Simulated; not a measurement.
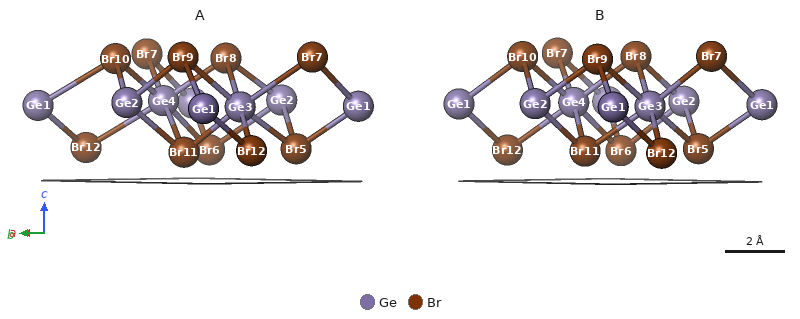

Two geometries of a free-standing layer of GeBr2 (a generated structure, set up in P1) (coarse preliminary run), drawn at one scale. One is the start of a relaxation, the other its converged end. Style: ball-and-stick. Shown: the cell of the calculation, outlined in the plane, without the vacuum, from a free direction.

All numbers below come from DFT PBE, scalar-relativistic, plane waves, PAW. Settings: plane-wave cutoff 420 eV; k-point mesh 2 × 2 × 1; occupations gaussian; smearing width 0.1 eV; no spin polarisation; cell and atoms relaxed; force threshold 0.025 eV/Å; at most 60 steps.

Question: Which geometry has the lower energy?

Answer: Structure A is the relaxed one. The energy falls by 16.2 meV per atom in 8 accepted moves (9 points after the start). Largest force component: 0.34 eV/Å at the start, 0.012 eV/Å at the end. The SCF was repeated once at an unchanged geometry on a basis and grid sized afresh for the cell, which shifted the energy by 0.2 meV per atom at most. Br6 moves most relative to the cell and the layer's centre: 0.33 Å within the plane. By element the largest moves are Br 0.33 Å, Ge 0.21 Å. In the plane the drawn cell goes a 8.204 → 8.522 Å (+3.9 %), b 6.967 → 7.077 Å (+1.6 %). Some distances before and after: Ge1–Br10 2.827 → 3.210 Å, Ge2–Br5 2.862 → 3.205 Å, Ge1–Br6 2.937 → 2.603 Å, Ge2–Br6 2.847 → 3.170 Å. Among the angles between lasting bonds that change: Ge2–Br8–Ge4 89.6° → 97.8°, Br9–Ge3–Br12 85.1° → 92.5°, Ge1–Br5–Ge3 90.6° → 97.8°. The run took 66 s on 4 threads of Intel(R) Xeon(R) Platinum 8375C CPU @ 2.90GHz (Ice Lake) (shared host), peak memory 2.9 GiB.
